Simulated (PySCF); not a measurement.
# One shape, several levels: BFGaH4N (SMILES B[NH][GaH][F])

Wanted: a comparison of 6 runs (HF/STO-3G, B3LYP/6-31G*, CAM-B3LYP/cc-pVDZ, BLYP/6-311G**, TPSS/6-311G**) of BFGaH4N. Input form: a Python script.

Program for the calculation: PySCF 2.14.0.

**1. The molecule**

BFGaH4N has 8 atoms, charge 0, and is taken as a singlet. As SMILES, `B[NH][GaH][F]`. Geometry: a GFN2-xTB relaxation, a rough one for these elements and not checked as a minimum.

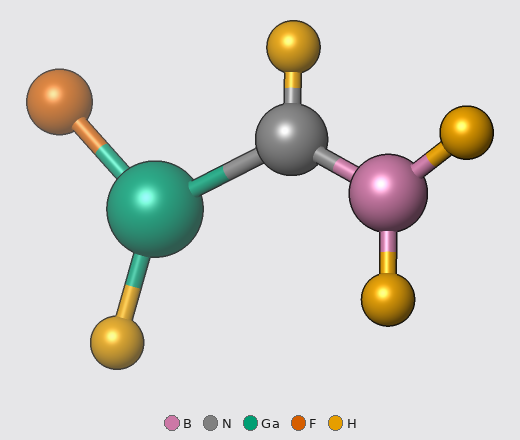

The structure, seen from a chosen angle (boron pink, nitrogen grey, gallium teal, fluorine orange, hydrogen amber).

**2. Energy and gradient at HF/STO-3G (run 1)**

job.py reads:

```python
# B[NH][GaH][F]
import pyscf.grad
from pyscf import gto, scf

mol = gto.M(
    atom=[
    ('B', (0.506800, 1.389180, -0.343780)),
    ('N', (0.140200, 0.289630, 0.439490)),
    ('Ga', (-0.528370, -1.377150, -0.059390)),
    ('F', (-0.833780, -2.420840, 1.304860)),
    ('H', (0.397610, 1.303040, -1.508520)),
    ('H', (0.909720, 2.361340, 0.171870)),
    ('H', (0.241200, 0.384070, 1.448530)),
    ('H', (-0.833390, -1.929270, -1.453050)),
],
    charge=0,
    basis='sto-3g',
    verbose=4,
    spin=0,
    max_memory=1860,
)

calc0 = scf.RHF(mol)
calc0.conv_tol = 1e-10
calc0.kernel()
if not calc0.converged:
    calc0 = calc0.newton().run(calc0.mo_coeff, calc0.mo_occ)

e_final = calc0.e_tot
print(f'total energy: {e_final:.8f} hartree')
grad = calc0.Gradients().kernel()
calc0.analyze()
```

Started as:

```console
$ OMP_NUM_THREADS=1 python job.py
```

Log:

```text
PySCF version 2.14.0

[... 84 lines left out ...]
One-electron Energy =                -3418.426117450454512
[... 9 lines left out ...]
MO #5   energy= -41.9106004376424  occ= 2
[... 7 lines left out ...]
MO #13  energy= -1.40112601057687  occ= 2
[... 7 lines left out ...]
MO #21  energy= -0.420747849439217 occ= 2
[... 7 lines left out ...]
MO #29  energy= 0.190785264051636  occ= 0
[... 7 lines left out ...]
MO #37  energy= 0.919655602971455  occ= 0
[... 48 lines left out ...]
Dipole moment(X, Y, Z, Debye): -0.24076, -0.67781,  0.30295
```

Wall time 2.5 s (1 thread of Intel Xeon at 2.70GHz, shared host); peak memory 0.12 GiB.

**3. Energy and forces at B3LYP/6-31G(d) (spherical functions) (run 2)**

calc.py reads:

```python
import pyscf.grad
from pyscf import gto, dft

mol = gto.M(
    atom='''
B    0.506800   1.389180  -0.343780
N    0.140200   0.289630   0.439490
Ga  -0.528370  -1.377150  -0.059390
F   -0.833780  -2.420840   1.304860
H    0.397610   1.303040  -1.508520
H    0.909720   2.361340   0.171870
H    0.241200   0.384070   1.448530
H   -0.833390  -1.929270  -1.453050
''',
    max_memory=1860,
    verbose=4,
    basis='6-31g*',
)

mf = dft.RKS(mol)
mf.xc = 'b3lyp'
mf.conv_tol = 1e-10
mf.grids.level = 5
mf.kernel()
if not mf.converged:
    mf = mf.newton().run(mf.mo_coeff, mf.mo_occ)

e_tot = mf.e_tot
print('Final energy', e_tot)
grad = mf.Gradients().kernel()
dip = mf.dip_moment()
pop, q = mf.mulliken_pop()
```

Started as:

```console
$ OMP_NUM_THREADS=1 python calc.py
```

Log:

```text
PySCF version 2.14.0

[... 78 lines left out ...]
converged SCF energy = -2106.55101046866
Final energy -2106.551010468658
[... 12 lines left out ...]
Dipole moment(X, Y, Z, Debye):  0.01970,  0.12789, -0.37609
[... 91 lines left out ...]
charge of    7H =      0.09616
```

Wall time 35 s (1 thread of Intel Xeon at 2.70GHz, shared host); peak memory 0.8 GiB.

Run 3 isn't shown in full; the table further down has it.

**4. Energy and gradient at CAM-B3LYP/cc-pVDZ (run 4)**

input.py reads:

```python
# B[NH][GaH][F]
from pyscf import gto, dft

mol = gto.Mole()
mol.atom = '''
B    0.506800   1.389180  -0.343780
N    0.140200   0.289630   0.439490
Ga  -0.528370  -1.377150  -0.059390
F   -0.833780  -2.420840   1.304860
H    0.397610   1.303040  -1.508520
H    0.909720   2.361340   0.171870
H    0.241200   0.384070   1.448530
H   -0.833390  -1.929270  -1.453050
'''
mol.max_memory = 1860
mol.spin = 0
mol.verbose = 4
mol.basis = 'cc-pvdz'
mol.build()

ks = dft.RKS(mol)
ks.xc = 'cam-b3lyp'
ks.grids.level = 5
ks.conv_tol = 1e-10
ks.kernel()
if not ks.converged:
    ks = ks.newton().run(ks.mo_coeff, ks.mo_occ)

energy = ks.e_tot
print('E(%s) = %.9f' % ('CAM-B3LYP', energy))
grad = ks.nuc_grad_method().kernel()
ks.analyze()
```

Started as:

```console
$ OMP_NUM_THREADS=1 python input.py
```

Log:

```text
PySCF version 2.14.0

[... 104 lines left out ...]
MO #4   energy= -40.8063580514022  occ= 2
[... 16 lines left out ...]
MO #21  energy= -0.568042350047544 occ= 2
[... 16 lines left out ...]
MO #38  energy= 0.263896388136124  occ= 0
[... 16 lines left out ...]
MO #55  energy= 0.858818831537243  occ= 0
[... 16 lines left out ...]
MO #72  energy= 1.83738299366667   occ= 0
[... 16 lines left out ...]
MO #89  energy= 3.79005514267346   occ= 0
[... 100 lines left out ...]
Dipole moment(X, Y, Z, Debye):  0.00903,  0.11713, -0.47878
```

It took 59 s on 1 thread of Intel Xeon at 2.70GHz, shared host; peak memory 0.87 GiB.

Run 5 isn't shown in full; the table further down has it.

**5. Energy and gradient at TPSS/6-311G(d,p) (run 6)**

calc.py reads:

```python
import pyscf.grad
from pyscf import gto, dft

mol = gto.M(
    atom='''
B      0.957713     2.625170    -0.649650
N      0.264940     0.547321     0.830516
Ga    -0.998475    -2.602436    -0.112231
F     -1.575616    -4.574725     2.465828
H      0.751374     2.462389    -2.850690
H      1.719122     4.462286     0.324787
H      0.455802     0.725787     2.737325
H     -1.574879    -3.645792    -2.745867
''',
    basis='6-311g**',
    unit='bohr',
    max_memory=1860,
    charge=0,
    verbose=4,
)

mf = dft.RKS(mol, xc='tpss')
mf.grids.level = 5
mf.conv_tol = 1e-10
mf.kernel()
if not mf.converged:
    mf = mf.newton().run(mf.mo_coeff, mf.mo_occ)

etot = mf.e_tot
print('E = %.10f Eh' % etot)
grad = mf.Gradients().kernel()
mf.analyze()
```

Started as:

```console
$ OMP_NUM_THREADS=1 python calc.py
```

Log:

```text
PySCF version 2.14.0

[... 115 lines left out ...]
MO #12  energy= -3.64662214528428  occ= 2
[... 21 lines left out ...]
MO #34  energy= 0.0723466675463575 occ= 0
[... 21 lines left out ...]
MO #56  energy= 0.624203479628179  occ= 0
[... 21 lines left out ...]
MO #78  energy= 1.75166686415995   occ= 0
[... 21 lines left out ...]
MO #100 energy= 3.53854533506757   occ= 0
[... 21 lines left out ...]
MO #122 energy= 786.405515410444   occ= 0
[... 133 lines left out ...]
Dipole moment(X, Y, Z, Debye):  0.01725,  0.12012, -0.37323
```

Wall time 89 s (1 thread of Intel Xeon at 2.70GHz, shared host); peak memory 1.3 GiB.

**6. Overview of the runs**

| run | level | integration grid | Cartesian functions | energy (Eh) | dipole moment (D) | HOMO energy (eV) | LUMO energy (eV) | wall time |
| --- | --- | --- | --- | --- | --- | --- | --- | --- |
| 1 | HF/STO-3G | – | no | -2079.427721 | 0.78 | -7.99 | 5.19 | 2.5 s |
| 2 | B3LYP/6-31G* (spherical functions) | 5 | no | -2106.551010 | 0.40 | -8.50 | -1.37 | 35 s |
| 3 | B3LYP/6-31G* (Cartesian functions) | 5 | yes | -2106.559881 | 0.37 | -8.49 | -1.35 | 48 s |
| 4 | CAM-B3LYP/cc-pVDZ | 5 | no | -2106.807491 | 0.49 | -10.16 | -0.24 | 59 s |
| 5 | BLYP/6-311G** | 5 | no | -2106.831412 | 0.34 | -7.37 | -2.01 | 50 s |
| 6 | TPSS/6-311G** | 5 | no | -2106.817737 | 0.39 | -7.65 | -1.88 | 89 s |

**7. Summary of results**

| quantity | value |
| --- | --- |
| run 6: total energy | -2106.81774 Eh |
| run 6: dipole moment | 0.39 D |
| run 6: HOMO energy | -7.65 eV |
| run 6: LUMO energy | -1.88 eV |
| run 6: HOMO–LUMO gap | 5.76 eV |
| run 6: largest force on an atom | 0.969 eV/Å |

**Reading.** The dipole moment runs from 0.34 D (BLYP/6-311G**) to 0.78 D (HF/STO-3G). Basis or surroundings differ between these two runs. The HOMO–LUMO gap runs from 5.35 eV (BLYP/6-311G**) to 13.18 eV (HF/STO-3G). Totals of different functionals can't be ranked against each other. All runs together took 4.7 min, the longest 89 s.
